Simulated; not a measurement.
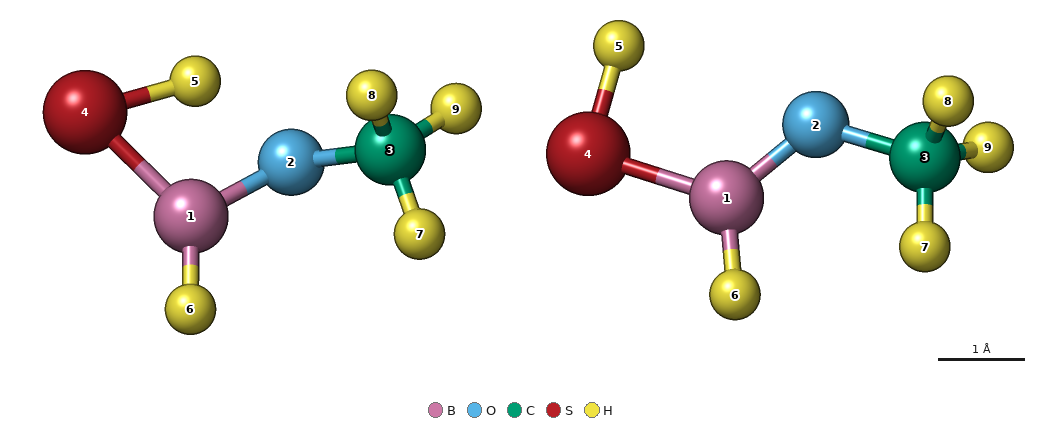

Two geometries of CH5BOS (started from a transition state, displaced along its imaginary mode), drawn at one scale. One is the start of a relaxation, the other its converged end. Style: ball-and-stick. Shown from a free direction.

Method: RKS PBE0-D4/def2-TZVP. Set-up: force threshold 0.005 eV/Å; at most 200 steps.

Which of the two is the end point?

The right one is the relaxed one. Over 13 accepted moves (16 points after the start) the energy falls by 33.3 kcal/mol. The largest force component goes from 1.9 to 0.0039 eV/Å. The line search rejected the trial steps at points 8, 10, 13 of the run, counted from 0. H5 moves most after the best rigid fit: 1.24 Å. By element the largest moves are H 1.24 Å, O 0.62 Å, S 0.60 Å, B 0.28 Å, C 0.23 Å. Some distances before and after: O2–H5 1.476 → 2.647 Å, B1–O2 1.403 → 1.345 Å, B1–S4 1.766 → 1.802 Å, S4–H5 1.363 → 1.344 Å. Among the angles between lasting bonds that change: B1–S4–H5 64.4° → 96.4°, O2–B1–S4 101.9° → 120.8°, S4–B1–H6 134.8° → 117.2°. Among other motions, groups turn about O2–C3 by about 55°, B1–O2 by about 50°. The run took 36 s on 4 threads of Arm Neoverse V1, on a shared host.
